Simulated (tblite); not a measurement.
Geometry relaxation, with input and output: CH₆OSSi₂

- system: CH₆OSSi₂, multiplicity 3
- method: GFN2-xTB geometry optimisation, gas phase (tblite 0.8.0)

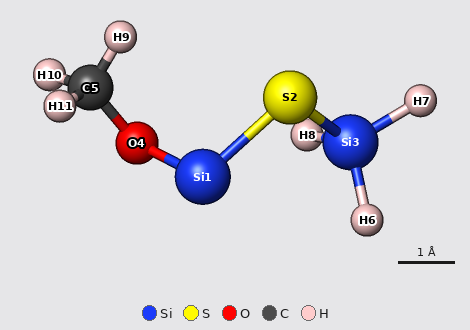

The structure as given in the input (ball-and-stick view, seen at a tilt; atoms are numbered from 1 in the order of the input).

Input
```
{"job": {"kind": "relax", "xc": "GFN2-xTB", "basis": "xTB"}, "charge": 0, "multiplicity": 3}
Si    -0.140036    -1.169292    -0.989636
S      1.137692    -0.815529     0.689936
Si     2.487487     0.473260    -0.342430
O     -1.344742    -0.024791    -0.957744
C     -2.398624    -0.172003    -0.039278
H      3.022793    -0.234344    -1.513354
H      3.601032     0.823095     0.572522
H      1.785515     1.713691    -0.753906
H     -2.054372    -0.129345     1.001950
H     -3.108890     0.657289    -0.208712
H     -2.946817    -1.108384    -0.197518
```

The first line tells a small driver script what to run in tblite; the rest is the geometry in Å.

Machine: 1 CPU thread, shared host.

Launch command:
```bash
OMP_NUM_THREADS=1 python <driver script> task.json out
```

Output
```
step      E/eV     max force
  0    -433.43692    1.063
  1    -433.48538    0.551
  2    -433.51045    0.396
  3    -433.51738    0.347
  4    -433.52647    0.232
  5    -433.53179    0.207
  6    -433.53647    0.190
  7    -433.54073    0.200
  8    -433.54460    0.146
  9    -433.54659    0.104
 10    -433.54759    0.094
 11    -433.54833    0.093
 12    -433.54953    0.118
 13    -433.55146    0.119
 14    -433.55365    0.116
 15    -433.55518    0.098
 16    -433.55623    0.101
 17    -433.55736    0.120
 18    -433.55865    0.103
 19    -433.56012    0.103
 20    -433.56168    0.137
 21    -433.56335    0.143
 22    -433.56517    0.127
 23    -433.56679    0.111
 24    -433.56779    0.079
 25    -433.56839    0.057
 26    -433.56889    0.079
 27    -433.56942    0.079
 28    -433.56995    0.067
 29    -433.57040    0.062
 30    -433.57081    0.064
 31    -433.57132    0.075
 32    -433.57194    0.082
 33    -433.57245    0.065
 34    -433.57272    0.036
 35    -433.57284    0.023
 36    -433.57290    0.022
 37    -433.57294    0.018
 38    -433.57298    0.015
 39    -433.57301    0.016
 40    -433.57304    0.018
 41    -433.57308    0.019
 42    -433.57314    0.017
 43    -433.57318    0.024
 44    -433.57322    0.025
 45    -433.57326    0.022
 46    -433.57332    0.027
 47    -433.57341    0.037
 48    -433.57353    0.036
 49    -433.57370    0.041
 50    -433.57391    0.045
 51    -433.57421    0.045
 52    -433.57461    0.062
 53    -433.57499    0.058
 54    -433.57522    0.033
 55    -433.57534    0.032
 56    -433.57545    0.039
 57    -433.57559    0.039
 58    -433.57576    0.035
 59    -433.57588    0.033
 60    -433.57595    0.027
 61    -433.57599    0.022
 62    -433.57605    0.017
 63    -433.57608    0.014
 64    -433.57610    0.012
 65    -433.57611    0.009
 66    -433.57612    0.013
 67    -433.57615    0.016
 68    -433.57618    0.015
 69    -433.57622    0.018
 70    -433.57625    0.020
 71    -433.57631    0.022
 72    -433.57639    0.026
 73    -433.57649    0.028
 74    -433.57657    0.022
 75    -433.57662    0.020
 76    -433.57667    0.020
 77    -433.57674    0.023
 78    -433.57686    0.026
 79    -433.57699    0.021
 80    -433.57707    0.021
 81    -433.57712    0.017
 82    -433.57716    0.019
 83    -433.57720    0.014
 84    -433.57722    0.008
```

Trajectory as extended XYZ (Å, eV, eV/Å), 9 of the 29 frames kept, from step=0 to step=84
```
11
Properties=species:S:1:pos:R:3:forces:R:3 step=0 energy=-433.43692
Si   -0.1400   -1.1693   -0.9896   -0.5760   0.3440  -0.5860
S     1.1377   -0.8155    0.6899    0.4830  -0.1240   0.6480
Si    2.4875    0.4733   -0.3424    0.5720   0.8170  -0.3680
O    -1.3447   -0.0248   -0.9577    0.1010  -0.6760   0.2230
C    -2.3986   -0.1720   -0.0393   -0.6890   0.4810  -0.0460
H     3.0228   -0.2343   -1.5134   -0.1600  -0.0240   0.2290
H     3.6010    0.8231    0.5725   -0.4140  -0.1860  -0.1300
H     1.7855    1.7137   -0.7539    0.1200  -0.4510   0.1870
H    -2.0544   -0.1293    1.0019    0.0800  -0.0440  -0.2250
H    -3.1089    0.6573   -0.2087    0.3150  -0.2140   0.0440
H    -2.9468   -1.1084   -0.1975    0.1670   0.0770   0.0230
11
Properties=species:S:1:pos:R:3:forces:R:3 step=12 energy=-433.54953
Si   -0.1127   -1.1268   -1.0181   -0.0160  -0.0450   0.0010
S     1.2496   -0.8383    0.6823    0.0480   0.0130  -0.0380
Si    2.5424    0.5211   -0.3719   -0.0690  -0.0720   0.0630
O    -1.3837   -0.0976   -0.9511    0.0530  -0.0160  -0.0400
C    -2.4449   -0.1689   -0.0366   -0.0800   0.0320   0.0200
H     3.0219   -0.2549   -1.5045    0.0720   0.0340  -0.0380
H     3.5821    0.8191    0.6025    0.0480   0.0430  -0.0010
H     1.7631    1.6948   -0.7342    0.0120   0.0050   0.0020
H    -2.0714   -0.1212    0.9866    0.0120  -0.0020   0.0630
H    -3.0989    0.6796   -0.2260   -0.0330   0.0680  -0.0240
H    -3.0065   -1.0932   -0.1672   -0.0490  -0.0600  -0.0070
11
Properties=species:S:1:pos:R:3:forces:R:3 step=21 energy=-433.56335
Si   -0.1374   -1.1864   -0.9961   -0.0740  -0.0330   0.0370
S     1.3087   -0.8985    0.6350    0.1000   0.0760  -0.0690
Si    2.5873    0.5203   -0.3678   -0.0430  -0.0100   0.0220
O    -1.4111   -0.1605   -0.9306    0.0490   0.0700  -0.0540
C    -2.4933   -0.1609   -0.0346    0.0130  -0.0040   0.0310
H     3.1249   -0.1853   -1.5230   -0.0060   0.0030   0.0070
H     3.6186    0.8684    0.6005   -0.0190  -0.0330   0.0220
H     1.7680    1.6727   -0.7149   -0.0010  -0.0120  -0.0040
H    -2.1323   -0.1069    0.9922    0.0110  -0.0050   0.0950
H    -3.1045    0.7183   -0.2460    0.0320  -0.0640  -0.0630
H    -3.0880   -1.0674   -0.1529   -0.0630   0.0110  -0.0240
11
Properties=species:S:1:pos:R:3:forces:R:3 step=30 energy=-433.57081
Si   -0.1800   -1.2539   -0.9495    0.0310  -0.0110   0.0020
S     1.3632   -0.9255    0.5814    0.0340   0.0160  -0.0040
Si    2.6194    0.5383   -0.3790   -0.0420  -0.0260   0.0120
O    -1.4131   -0.1804   -0.9001    0.0380  -0.0120  -0.0310
C    -2.5151   -0.1539   -0.0284    0.0000  -0.0030  -0.0060
H     3.1857   -0.1349   -1.5395   -0.0120   0.0210  -0.0100
H     3.6234    0.8707    0.6216   -0.0330  -0.0130  -0.0010
H     1.7670    1.6697   -0.7160    0.0310  -0.0010  -0.0110
H    -2.1768   -0.1056    1.0080   -0.0450   0.0380   0.0230
H    -3.0989    0.7326   -0.2771    0.0070  -0.0010   0.0410
H    -3.1336   -1.0435   -0.1594   -0.0100  -0.0080  -0.0160
11
Properties=species:S:1:pos:R:3:forces:R:3 step=42 energy=-433.57314
Si   -0.1799   -1.2828   -0.9274    0.0040  -0.0070   0.0040
S     1.3911   -0.9419    0.5707    0.0000  -0.0130   0.0110
Si    2.6202    0.5392   -0.3864    0.0070   0.0150  -0.0060
O    -1.3992   -0.1947   -0.8745    0.0080   0.0130  -0.0080
C    -2.5203   -0.1513   -0.0269    0.0010   0.0000  -0.0040
H     3.1943   -0.1037   -1.5602   -0.0050   0.0000   0.0070
H     3.6051    0.8620    0.6349   -0.0030  -0.0020  -0.0160
H     1.7769    1.6758   -0.7269   -0.0050  -0.0040   0.0070
H    -2.2120   -0.0988    1.0190   -0.0040  -0.0050   0.0040
H    -3.0875    0.7420   -0.2874    0.0010   0.0150  -0.0020
H    -3.1476   -1.0322   -0.1731   -0.0030  -0.0120   0.0020
11
Properties=species:S:1:pos:R:3:forces:R:3 step=54 energy=-433.57522
Si   -0.1468   -1.3112   -0.8651   -0.0060  -0.0110   0.0070
S     1.4483   -0.9884    0.6101    0.0010  -0.0040   0.0290
Si    2.5836    0.5377   -0.3901    0.0290   0.0000  -0.0140
O    -1.3325   -0.1871   -0.8141   -0.0020   0.0210  -0.0060
C    -2.5052   -0.1372   -0.0405    0.0030  -0.0100  -0.0130
H     3.1166   -0.0923   -1.5894   -0.0100   0.0110  -0.0190
H     3.6245    0.8794    0.5683   -0.0160   0.0080   0.0060
H     1.6953    1.6560   -0.6733    0.0050  -0.0170   0.0110
H    -2.2710   -0.1181    1.0259    0.0160   0.0000  -0.0170
H    -3.0332    0.7754   -0.3174   -0.0040   0.0030   0.0110
H    -3.1385   -1.0005   -0.2526   -0.0160  -0.0030   0.0050
11
Properties=species:S:1:pos:R:3:forces:R:3 step=63 energy=-433.57608
Si   -0.1367   -1.3200   -0.8316   -0.0010  -0.0050  -0.0010
S     1.4711   -1.0015    0.6329   -0.0050  -0.0010   0.0060
Si    2.5745    0.5318   -0.3931    0.0070   0.0040  -0.0020
O    -1.3116   -0.1822   -0.8018   -0.0050   0.0000  -0.0020
C    -2.4982   -0.1317   -0.0495    0.0000  -0.0050  -0.0010
H     3.0818   -0.0853   -1.6106   -0.0050   0.0080   0.0050
H     3.6265    0.8896    0.5472   -0.0020  -0.0030  -0.0030
H     1.6662    1.6404   -0.6469   -0.0010   0.0000  -0.0010
H    -2.2814   -0.1280    1.0205    0.0050   0.0020  -0.0050
H    -3.0163    0.7878   -0.3225    0.0130   0.0030   0.0030
H    -3.1348   -0.9872   -0.2827   -0.0060  -0.0020   0.0010
11
Properties=species:S:1:pos:R:3:forces:R:3 step=72 energy=-433.57639
Si   -0.1360   -1.3401   -0.8128    0.0040  -0.0180  -0.0110
S     1.4778   -1.0028    0.6393   -0.0030  -0.0050   0.0130
Si    2.5682    0.5362   -0.3915    0.0210  -0.0010  -0.0160
O    -1.3067   -0.1983   -0.8027   -0.0010   0.0060  -0.0060
C    -2.4940   -0.1303   -0.0535    0.0040   0.0030   0.0000
H     3.0667   -0.0698   -1.6185   -0.0070   0.0000   0.0100
H     3.6304    0.8859    0.5410   -0.0190   0.0070  -0.0090
H     1.6522    1.6398   -0.6392    0.0070   0.0060   0.0130
H    -2.2802   -0.1335    1.0170    0.0000  -0.0080   0.0000
H    -2.9929    0.8005   -0.3239   -0.0020  -0.0020  -0.0020
H    -3.1444   -0.9738   -0.2933   -0.0040   0.0100   0.0080
11
Properties=species:S:1:pos:R:3:forces:R:3 step=84 energy=-433.57722
Si   -0.1287   -1.3963   -0.7791   -0.0050  -0.0050  -0.0030
S     1.4800   -0.9982    0.6646    0.0010  -0.0050   0.0010
Si    2.5421    0.5450   -0.3906    0.0020  -0.0060   0.0030
O    -1.2913   -0.2466   -0.8207    0.0030   0.0020  -0.0020
C    -2.4706   -0.1264   -0.0654   -0.0020   0.0030   0.0010
H     3.0052   -0.0552   -1.6334   -0.0040   0.0030   0.0040
H     3.6257    0.8908    0.5168   -0.0010   0.0070   0.0000
H     1.6225    1.6543   -0.5976    0.0010   0.0010  -0.0050
H    -2.2568   -0.1562    1.0045    0.0040   0.0000   0.0010
H    -2.9211    0.8324   -0.3224   -0.0010   0.0050   0.0010
H    -3.1660   -0.9302   -0.3148    0.0020  -0.0040  -0.0010
```

Summary

```tsv
quantity	value
outcome	converged
total energy	−433.5772 eV
wall time	1.8 s
peak memory	0.18 GiB
```

Hardware: one thread of AMD EPYC 9R45. The machine was shared with other jobs.
